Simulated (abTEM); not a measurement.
# Diffracted beams against thickness: Be₂B along [001]

Be₂B in the cubic space group Fm3̄m; a = 4.582 Å. A parallel beam of 100 keV electrons enters along [001]; the intensities behind ever thicker crystals come from a multislice simulation (abTEM) with the atoms at rest. Each diffracted beam stands for itself alone; its equivalents by symmetry are as strong.

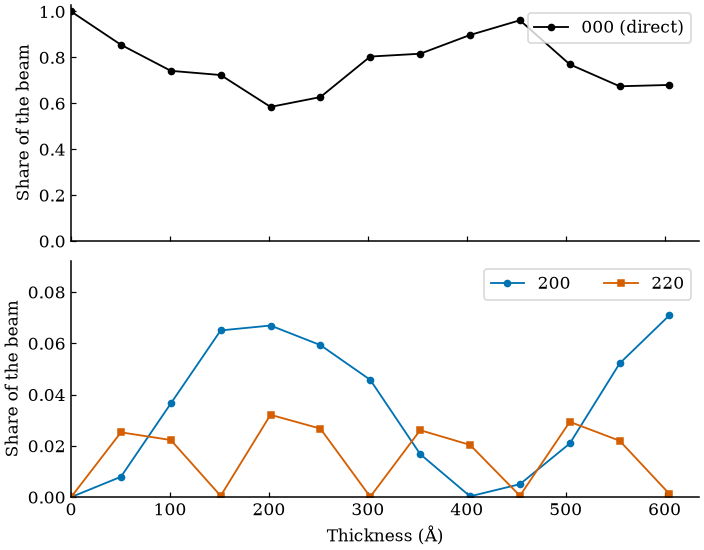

The direct beam falls to 58 % near 202 Å and is back at 96 % near 454 Å. This swing comes from repeated scattering: what leaves the direct beam returns to it further down. The strongest diffracted beam, 200, reaches 7.1 % at 605 Å. The potential includes the change by bonding. With free atoms instead, the largest difference among the thicknesses shown is on 000 at 504 Å: 76.7 instead of 77.0 %. The points lie 50 Å apart, so quicker swings would not show. The run says nothing on whether this crystal structure is the stable one.

Measured cost: 37 s on 1 thread of Intel Xeon at 2.80GHz (Skylake/Cascade Lake), shared host (abTEM, diffraction pattern, Be2B).
